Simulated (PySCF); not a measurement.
# C$_{3}$H$_{5}$ClOSi: one change and its effect

System: C$_{3}$H$_{5}$ClOSi.
Method of the first run: GIAO PBE0/STO-3G NMR shielding, non-relativistic, gas phase (PySCF 2.14.0).

The geometry comes from this level: PBE0-D3(BJ)/def2-SVP. Text and figures count atoms from 1; the logs count them from 0 in places.

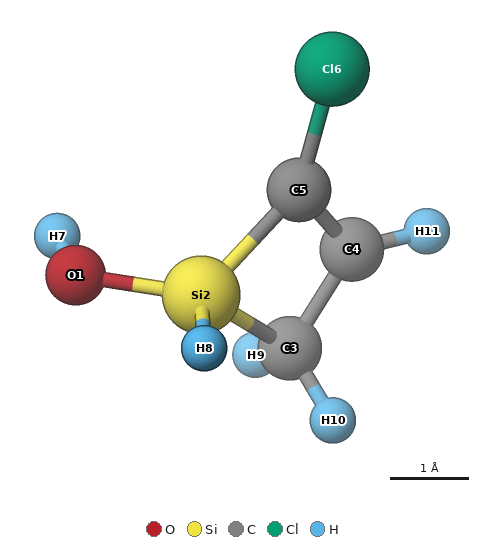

**Figure 1.** The structure as given in the input (ball-and-stick view, seen at a tilt; atoms are numbered from 1 in the order of the input).

### The input, the first run
```
{"job": {"kind": "nmr", "xc": "PBE0", "basis": "STO-3G", "pop": true}, "charge": 0, "multiplicity": 1}
O      2.309712     0.072144     0.552740
Si     0.954753    -0.154435    -0.378372
C     -0.581962    -1.047220     0.310108
C     -1.320788     0.233028    -0.028118
C     -0.402574     1.128543    -0.453356
Cl    -0.671545     2.747982    -0.948290
H      2.183446     0.457307     1.425124
H      1.485558    -0.640817    -1.677842
H     -0.567594    -1.273891     1.389268
H     -0.943000    -1.941464    -0.224284
H     -2.406130     0.385663     0.041641
```

The first line tells a small driver script what to run in PySCF; the rest is the geometry in Å.

Command:
```bash
OMP_NUM_THREADS=1 python <driver script> task.json out
```

Hardware: 1 CPU thread, shared host.

### Output (the first run)
```
coarse grid: 10696 points
cycle   1  E = -930.8898971272  dE =  5.386e-01  |g| = 5.467e-01  |ddm| = 4.414e+00
cycle   2  E = -930.8109949515  dE =  7.890e-02  |g| = 8.018e-01  |ddm| = 1.928e+00
cycle   3  E = -931.0007945591  dE = -1.898e-01  |g| = 7.533e-02  |ddm| = 1.214e+00
cycle   4  E = -931.0022355267  dE = -1.441e-03  |g| = 4.360e-02  |ddm| = 1.720e-01
cycle   5  E = -931.0027392544  dE = -5.037e-04  |g| = 1.596e-02  |ddm| = 6.602e-02
cycle   6  E = -931.0028124890  dE = -7.323e-05  |g| = 3.642e-03  |ddm| = 2.414e-02
cycle   7  E = -931.0028170777  dE = -4.589e-06  |g| = 4.261e-04  |ddm| = 6.252e-03
final grid: 95368 points
cycle   8  E = -930.9493412319  dE = -3.866e-06  |g| = 4.117e-03  |ddm| = 1.472e-02
cycle   9  E = -930.9493391609  dE =  2.071e-06  |g| = 4.822e-03  |ddm| = 1.387e-02
cycle  10  E = -930.9493470786  dE = -7.918e-06  |g| = 2.460e-04  |ddm| = 7.575e-03
cycle  11  E = -930.9493470967  dE = -1.805e-08  |g| = 7.215e-05  |ddm| = 4.036e-04
cycle  12  E = -930.9493470978  dE = -1.124e-09  |g| = 4.549e-05  |ddm| = 1.499e-04
cycle  13  E = -930.9493470984  dE = -6.205e-10  |g| = 3.690e-06  |ddm| = 5.662e-05
converged SCF energy = -930.9493470984

GIAO shielding tensors (ppm)
atom      isotropic    diamagn.    paramagn.     s11        s22        s33       span
  0 O      385.318     374.727      10.591    282.019    423.339    450.595    168.576
  1 Si     512.956     868.728    -355.772    446.675    542.637    549.556    102.880
  2 C      212.227     250.813     -38.586    199.563    206.637    230.481     30.917
  3 C      108.981     255.970    -146.990     20.126    125.970    180.846    160.720
  4 C      110.471     262.009    -151.538     31.578    128.063    171.771    140.193
  5 Cl     950.360    1127.103    -176.743    831.892   1000.655   1018.534    186.642
  6 H       34.348      30.161       4.187     27.740     31.879     43.424     15.683
  7 H       29.040      30.924      -1.884     25.267     26.432     35.420     10.153
  8 H       31.402      31.386       0.016     27.030     28.752     38.424     11.393
  9 H       31.231      30.719       0.512     27.020     27.502     39.171     12.150
 10 H       26.874      30.525      -3.651     24.165     24.997     31.461      7.296
```

The second run used a changed input.

### The two runs side by side

```csv
quantity,the first run,the second run
outcome,converged,converged
total energy (hartree),−930.949347,−941.594183
HOMO (eV),−4.93,−7.38
LUMO (eV),3.03,−0.42
dipole moment (D),2.26,2.63
shielding of O1 (ppm),385.3,289.4
shielding of Si2 (ppm),513.0,426.8
shielding of C3 (ppm),212.2,178.9
shielding of C4 (ppm),109.0,54.1
shielding of C5 (ppm),110.5,56.1
shielding of Cl6 (ppm),950.4,775.2
shielding of H7 (ppm),34.3,31.5
SCF iterations,13,14
basis functions,43,72
wall time (shared host),3.2 s,6.3 s
```

Which change of the input explains these differences?

The change (lines with − go, lines with + come):
```diff
-"basis": "STO-3G"
+"basis": "6-31G"
```

The total energy of the second run is 6679.7 kcal/mol lower, which measures the change of settings and not a stability. The HOMO goes from −4.93 to −7.38 eV. The LUMO goes from 3.03 to −0.42 eV. The dipole moment goes from 2.26 to 2.63 D. Of all shieldings, the largest change is that of Cl6, by −175.2 ppm. The SCF takes 14 iterations against 13. The basis functions go from 43 to 72.

### Output (the second run)
```
coarse grid: 10696 points
cycle   1  E = -941.5514956202  dE =  9.565e-01  |g| = 7.018e-01  |ddm| = 3.398e+00
cycle   2  E = -941.3895023110  dE =  1.620e-01  |g| = 1.146e+00  |ddm| = 1.750e+00
cycle   3  E = -941.6529413170  dE = -2.634e-01  |g| = 1.118e-01  |ddm| = 1.203e+00
cycle   4  E = -941.6560373934  dE = -3.096e-03  |g| = 3.827e-02  |ddm| = 1.729e-01
cycle   5  E = -941.6564210050  dE = -3.836e-04  |g| = 9.453e-03  |ddm| = 5.323e-02
cycle   6  E = -941.6564460178  dE = -2.501e-05  |g| = 2.382e-03  |ddm| = 1.555e-02
cycle   7  E = -941.6564469833  dE = -9.655e-07  |g| = 1.470e-03  |ddm| = 3.702e-03
final grid: 95368 points
cycle   8  E = -941.5941677719  dE = -5.239e-06  |g| = 7.616e-03  |ddm| = 1.654e-02
cycle   9  E = -941.5941468791  dE =  2.089e-05  |g| = 1.194e-02  |ddm| = 2.160e-02
cycle  10  E = -941.5941827568  dE = -3.588e-05  |g| = 1.141e-03  |ddm| = 1.372e-02
cycle  11  E = -941.5941830796  dE = -3.229e-07  |g| = 2.148e-04  |ddm| = 1.300e-03
cycle  12  E = -941.5941830904  dE = -1.074e-08  |g| = 8.243e-05  |ddm| = 3.068e-04
cycle  13  E = -941.5941830919  dE = -1.493e-09  |g| = 2.969e-05  |ddm| = 1.032e-04
cycle  14  E = -941.5941830921  dE = -2.383e-10  |g| = 4.086e-06  |ddm| = 4.242e-05
converged SCF energy = -941.5941830921

GIAO shielding tensors (ppm)
atom      isotropic    diamagn.    paramagn.     s11        s22        s33       span
  0 O      289.401     394.663    -105.261    259.917    294.117    314.170     54.252
  1 Si     426.777     879.497    -452.720    406.694    426.847    446.790     40.096
  2 C      178.867     255.673     -76.807    166.775    177.932    191.893     25.117
  3 C       54.089     260.275    -206.186    -55.818     69.608    148.476    204.294
  4 C       56.130     269.566    -213.436    -26.996     67.749    127.636    154.631
  5 Cl     775.162    1144.881    -369.719    552.286    788.596    984.604    432.318
  6 H       31.514      29.605       1.909     24.258     27.807     42.477     18.219
  7 H       27.179      29.130      -1.950     23.437     25.132     32.968      9.531
  8 H       30.831      31.034      -0.203     27.388     27.997     37.108      9.720
  9 H       30.696      30.719      -0.023     27.172     27.451     37.465     10.293
 10 H       25.831      30.224      -4.393     24.186     24.553     28.752      4.566
```

Hardware for the timed runs behind this: one thread of Arm Neoverse V2. The machines were shared with other jobs.
